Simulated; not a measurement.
Run report: PbTe, single-point calculation

- system: PbTe (Pm-3m, 2 atoms in the cell)
- method: DFT, PBEsol, plane waves, PAW, no spin polarisation

Some settings of this run were made unusual or wrong on purpose.

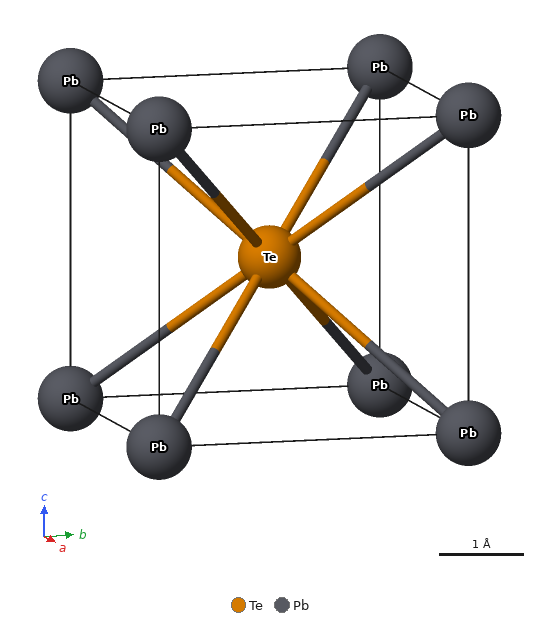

Figure 1. The structure as given in the input (ball-and-stick view of the cell of the calculation, seen slightly off an axis). Near neighbours in the crystal (not all of them lie inside the picture): Te has 8 Pb at 3.35 Å; Pb has 8 Te at 3.35 Å.

Input file
```yaml
crystal:
  lattice:
    - [3.8641656126, 0.0, 0.0]
    - [0.0, 3.8641656126, 0.0]
    - [0.0, 0.0, 3.8641656126]
  atoms:
    - { symbol: Te, position: [0.5, 0.5, 0.5] }
    - { symbol: Pb, position: [0.0, 0.0, 0.0] }
kpoints:
  mp_grid: { grid: [9, 9, 9] }
  band_path:
    path:
      - [0.0, 0.0, 0.0]
      - [0.0, 0.5, 0.0]
      - [0.5, 0.5, 0.0]
      - [0.0, 0.0, 0.0]
      - [0.5, 0.5, 0.5]
      - [0.0, 0.5, 0.0]
      - [0.5, 0.5, 0.5]
      - [0.5, 0.5, 0.0]
    npoints: 6
scf:
  occupations: { method: fixed }
  max_iter: 50
hamiltonian:
  xc: pbesol
  pseudopotentials: { kind: paw }
output:
  forces: true
  stress: true
  eigenvalues: true
  populations: true
```

Run on 1 thread of Intel Xeon (Sapphire Rapids), 32 GiB of memory available, shared host.

Run as:
```bash
dft run input.yaml --threads 1 --pin off --max-ram 2048MiB --backend cpu --events-out ev --progress --plain --runs-dir out
```

The program's output
```
Engine: dft, x86_64-unknown-linux-gnu
Pseudopotentials: kind: paw
Pseudopotential: Te, paw, valence charge 16, recommended cutoff 420 eV (normal), Te.paw
Pseudopotential: Pb, paw, valence charge 14, recommended cutoff 420 eV (normal), Pb.paw
Functional definition: PBEsol
  exchange = pbesol_x
  correlation = pbesol_c
Crystal: 2 atoms, lattice volume = 57.699 Å³
Basis set: ecut = 420 eV, 1141 PW (Γ), exchange–correlation on 54×54×54 points (8 copies of the dense FFT grid, shifted against one another)
Bands: 19, of which v1, the nominal top of the filled ones, is band 15 counted from 1 (14 counted from 0)
Symmetry: 48 space group operations
Space group: Pm-3m (ITA 221), of the structure as read, at distance tolerance 3.9e-5 Å
k-points: 35 of 729
Non-local potential: Te, projectors of the file, l = 0: 2, l = 1: 2, l = 2: 2, l = 3: 2
Non-local potential: Pb, projectors of the file, l = 0: 2, l = 1: 2, l = 2: 2, l = 3: 2
PAW form: soft (Blöchl's): semilocal exchange-correlation on the pseudo side does not see the compensation charge
PAW frozen core: Te, regenerated for the run's functional, and the local potential with it (the file was generated under x = pbe(κ = 0.804, μ = 0.2195149727645171), c = pbe(β = 0.06672455060314922))
PAW frozen core: Pb, regenerated for the run's functional, and the local potential with it (the file was generated under x = pbe(κ = 0.804, μ = 0.2195149727645171), c = pbe(β = 0.06672455060314922))
PAW one-centre angular grid: Te, 590 points (default); XC on 64 Gauss nodes
PAW one-centre angular grid: Pb, 590 points (default); XC on 64 Gauss nodes
Initial density: superposition of atomic densities (neutral atoms: chi_scale 0, normalization atom), corrected by the library's trained network
Initial wavefunctions: pseudopotential atomic-orbital guess
Functional: x = pbesol(κ = 0.804, μ = 0.12345679012345678), c = pbesol(β = 0.046)
SCF iter   1: F=—  HF=-18656.649748 eV  |F-HF|=—  |Δ(HF+E_count)|=         —  Δρ=4.62e-3  dr2=2.88e-2  ethr=1.77e-3  ⟨swp⟩=4.9  Hψ=2773  notcnv=0  defer=60
preconditioner: auto → Resta (q_TF=auto, 2.447 Å⁻¹)  ε∞=3.1  [insulator: Δε(μ)=0.048 eV  Ē_g=14.916 eV  n_scr=18 (ndim 8)  ℏωp=21.9 eV  f_vac=0.000  ε∞_Penn≈3.1]
SCF iter   2: F=—  HF=-18656.640273 eV  |F-HF|=—  |Δ(HF+E_count)|=   9.48e-3  Δρ=1.77e-3  dr2=2.91e-3  ethr=9.60e-5  ⟨swp⟩=2.8  Hψ=1069  notcnv=0  defer=69
SCF iter   3: F=—  HF=-18656.639172 eV  |F-HF|=—  |Δ(HF+E_count)|=   1.10e-3  Δρ=2.31e-4  dr2=4.43e-5  ethr=9.71e-6  ⟨swp⟩=3.9  Hψ=1326  notcnv=0  defer=68
SCF iter   4: F=—  HF=-18656.639171 eV  |F-HF|=—  |Δ(HF+E_count)|=   1.73e-6  Δρ=1.05e-4  dr2=5.17e-6  ethr=1.48e-7  ⟨swp⟩=2.1  Hψ=832  notcnv=0  defer=67
SCF iter   5: F=—  HF=-18656.639173 eV  |F-HF|=—  |Δ(HF+E_count)|=   2.87e-6  Δρ=2.38e-5  dr2=2.87e-7  ethr=1.72e-8  ⟨swp⟩=2.3  Hψ=915  notcnv=0  defer=67
SCF iter   6: F=-18656.639174 eV  HF=-18656.639174 eV  |F-HF|=1.86e-9  |Δ(HF+E_count)|=   1.32e-7  Δρ=3.64e-6  dr2=6.98e-9  ethr=3.33e-10  ⟨swp⟩=9.1  Hψ=3915  notcnv=0
SCF 1 converged in 6 iterations: F = -18656.639174 eV  dr2 = 6.98e-9
  greatest PAW one-centre occupation: 0.998 electrons in one spin orbital (limit 2), on the Te atom at site 0 (counted from 0), in its partial waves of l = 2
NSCF: frozen V_eff on 43 k-points
SCF converged after 6 iterations
Free energy (F): -18656.639174 eV
Harris-Foulkes:  -18656.639174 eV  (|F-HF|=1.86e-9)
Internal energy: -18656.639174 eV  (E = F + TS)
E sigma→0 (E₀):  -18656.639174 eV
Fermi energy:    11.441283 eV
--- Per-component energies (eV) ---
  E_band       = -252.150416
  E_kinetic    = 470.782564
  E_local      = -2045.458984  (includes V_loc(G=0)·N_el)
  E_nonlocal   = 44.274521
  E_hartree    = 1114.855419
  E_xc         = -344.022629
  E_vxc        = -238.901220  (∫ρ·V_xc dr)
  E_paw        = -14838.596935  (= ΣΔE_a)
  E_vpaw       = -712.559950  (= ΣTr[D̂ρ^β])
  E_aug_tail   = -0.000129  (compensation charges beyond the density's cutoff)
  E_ewald      = -3058.909931
  E_core_change = 0.436932  (= ΣΔE_core)
  E_smearing   = -0.000000  (= −TS)
  E_closure    = -0.000000  (closes the sum)
  Σ components = -18656.639174   (vs F -18656.639174, Δ=0.00e0)
--- Forces (eV/Å), atoms counted from 1 ---
  atom   1  Te     0.00000000    -0.00000000    -0.00000000
  atom   2  Pb    -0.00000000     0.00000000     0.00000000
  max |Σ_I F_I| component: 4.86e-29 eV/Å
--- Stress (GPa, compression-positive) ---
        3.798206       0.000000       0.000000
       -0.000000       3.798206       0.000000
       -0.000000       0.000000       3.798206
  P = ⅓ Tr σ = 3.7982 GPa (37.982 kbar)
--- Band table (eV; the first three rows and the last of 35) ---
  k-point 0: bands = ["-25.0927", "-25.0927", "-25.0894", "-25.0894", "-25.0894", "-6.1093", "-6.1093", "-5.9897", "-5.9897", "-5.9897", "-1.7725", "4.6277", "9.3247", "9.3247", "9.3247", "14.9210", "14.9210", "17.0291", "17.0291"]
  k-point 1: bands = ["-25.0927", "-25.0919", "-25.0896", "-25.0896", "-25.0894", "-6.1087", "-6.0976", "-5.9943", "-5.9943", "-5.9894", "-1.6578", "4.3358", "9.2528", "9.4533", "9.4533", "15.0116", "15.4225", "16.4323", "16.6301"]
  k-point 2: bands = ["-25.0926", "-25.0901", "-25.0901", "-25.0900", "-25.0894", "-6.1070", "-6.0681", "-6.0061", "-6.0061", "-5.9887", "-1.3200", "3.5558", "9.2963", "9.8257", "9.8257", "14.4749", "15.2796", "15.6409", "15.6409"]
  k-point 34: bands = ["-25.0925", "-25.0925", "-25.0925", "-25.0830", "-25.0830", "-6.0728", "-6.0707", "-6.0707", "-5.9487", "-5.9487", "1.3233", "3.8296", "7.9001", "8.1808", "8.1808", "9.9694", "9.9694", "10.6064", "24.5575"]
--- Löwdin populations: 2 sites ---
  site symbol       q [e]
     0     Te     16.1709
     1     Pb     13.7438
  spilling = 0.002843 (of n_electrons = 30.000000)
```

What the run reported

| quantity | value |
| --- | --- |
| outcome | converged |
| space group (tolerance 0.01 Å) | Pm-3m (221) |
| electrons treated | 30 |
| free energy | −18656.6392 eV |
| Fermi energy | 11.441 eV |
| pressure | 3.80 GPa |
| largest force (length of the vector) | under 0.001 eV/Å |
| wall time | 2.4 s |
| peak memory | 0.4 GiB |

What went wrong

A setting was made wrong on purpose: fixed occupations whatever the gap (`scf.occupations`). Fixed occupations are valid only where a gap stays open. The run converged all the same; its numbers are those of the faulty input and shouldn't be used. The program warns: filled and empty bands overlap.
